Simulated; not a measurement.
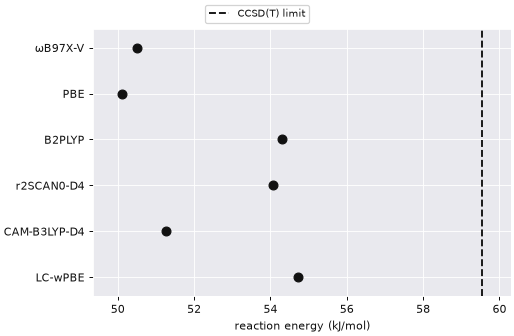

Electronic reaction energy of CH₃ClZn (Cl[CH2][ZnH]) + HCl (Cl) → CH₂Cl₂ (ClCCl) + ZnH₂ ([ZnH2]) (SMILES in brackets) at several levels (functionals in def2-TZVPP unless a basis is named), isolated molecules at PBE0-D4 triple-zeta geometries, minima by their frequencies, no zero-point or thermal terms. The line is frozen-core CCSD(T) at the basis limit (MP2 extrapolated from triple and quadruple zeta, plus CCSD(T) less MP2 in a smaller set). Choice of cores on heavy atoms: Zn/Cu 3s3p. B2PLYP holds a correlation term that converges slowly with the basis, so part of the distance to the limit is basis error. No dispersion term is added to PBE, B2PLYP and LC-wPBE.

> Which level comes closest to the line (CCSD(T) limit), and which misses most?

Closest LC-wPBE (54.7 kJ/mol), against 59.6 kJ/mol; farthest PBE (50.1 kJ/mol).

> Give the values.

| level | kJ/mol | less CCSD(T) limit |
| --- | --- | --- |
| ωB97X-V | 50.5 | −9.1 |
| PBE | 50.1 | −9.4 |
| B2PLYP | 54.3 | −5.3 |
| r2SCAN0-D4 | 54.1 | −5.5 |
| CAM-B3LYP-D4 | 51.3 | −8.3 |
| LC-wPBE | 54.7 | −4.8 |
| CCSD(T) limit | 59.6 | 0.0 |

Caveats: no scalar relativity up to krypton.
